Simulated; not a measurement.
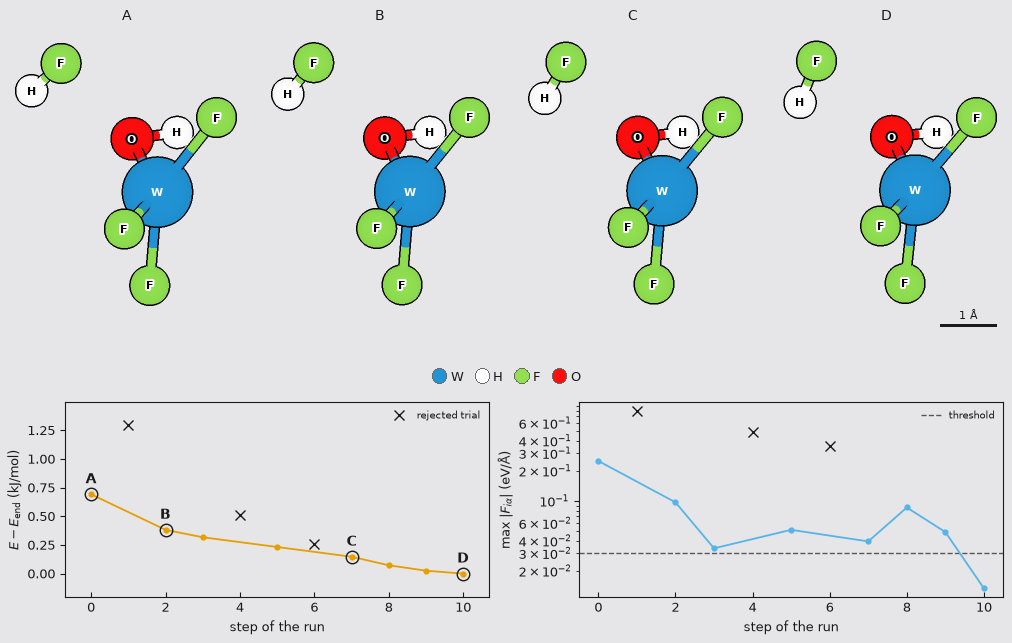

Frames of a relaxation of WH2OF4, marked on the history of the run. Style: ball-and-stick. Shown from a free direction.

The run was meant to prepare an end point of a later path (reaction) calculation, from a guessed geometry; whether the relaxed structure still is that end point isn't judged here.

Method: RKS PBE/def2-SVP.

Input
```yaml
crystal:
  periodic: [false, false, false]
  atoms:
    - { symbol: W, position_ang: [-0.582355, -0.025453, -0.397737] }
    - { symbol: H, position_ang: [1.52587, 0.234544, 1.604061] }
    - { symbol: F, position_ang: [2.144721, -0.052841, 0.969184] }
    - { symbol: O, position_ang: [-0.325133, 1.75075, 0.132282] }
    - { symbol: H, position_ang: [-0.579115, 2.367155, -0.607625] }
    - { symbol: F, position_ang: [-2.399101, -0.037315, -0.012551] }
    - { symbol: F, position_ang: [-0.396401, -1.816503, 0.064703] }
    - { symbol: F, position_ang: [0.786714, -0.053237, -1.652718] }
basis:
  gaussian: { orbitals: def2-SVP }
hamiltonian:
  xc: pbe
relax:
  f_tol: 0.03
  max_steps: 50
output:
  orbitals: {}
```

Command:
```bash
dft run input.yaml --threads 2 --pin off --max-ram 3072MiB --backend cpu --events-out ev --progress --plain --runs-dir out
```

> What happens along the run?

After 7 accepted moves (10 points after the start) the energy has fallen by 0.69 kJ/mol. Largest force component: 0.25 eV/Å at the start, 0.013 eV/Å at the end. The line search rejected the trial steps at points 1, 4, 6 of the run, counted from 0. The atom that moves furthest after the best rigid fit is H2 (0.27 Å). Largest moves by element: H 0.27 Å, F 0.09 Å, W 0.04 Å, O 0.04 Å. Near-neighbour distances that change, for instance: W1–H2 2.919 → 2.627 Å, H2–F3 0.932 → 0.944 Å. From step 0 to 2: H2 moves most (0.08 Å), energy −0.31 kJ/mol. From step 2 to 7: H2 moves most (0.11 Å), energy −0.23 kJ/mol. From step 7 to 10: H2 moves most (0.09 Å), energy −0.15 kJ/mol.

| step | E − E(0), kJ/mol | largest force component, eV/Å | note |
| --- | --- | --- | --- |
| 0 | 0.00 | 0.2512 |  |
| 1 | 0.60 | 0.8000 | rejected |
| 2 | -0.31 | 0.0969 |  |
| 3 | -0.37 | 0.0336 |  |
| 4 | -0.18 | 0.4894 | rejected |
| 5 | -0.46 | 0.0514 |  |
| 6 | -0.44 | 0.3581 | rejected |
| 7 | -0.54 | 0.0394 |  |
| 8 | -0.62 | 0.0860 |  |
| 9 | -0.67 | 0.0488 |  |
| 10 | -0.69 | 0.0133 |  |

Limits of the set-up: the start holds two separate molecules, 2.8 Å apart at their closest, whose relative position is a soft coordinate and is computed without a dispersion correction.

Time and hardware: a run of the PBE/def2-SVP relaxation behind this (8 atoms in its input) took 28 s (wall time) on 2 threads of Arm Neoverse V2, with a peak memory of 0.15 GiB. The host was shared, and the program was a development build.
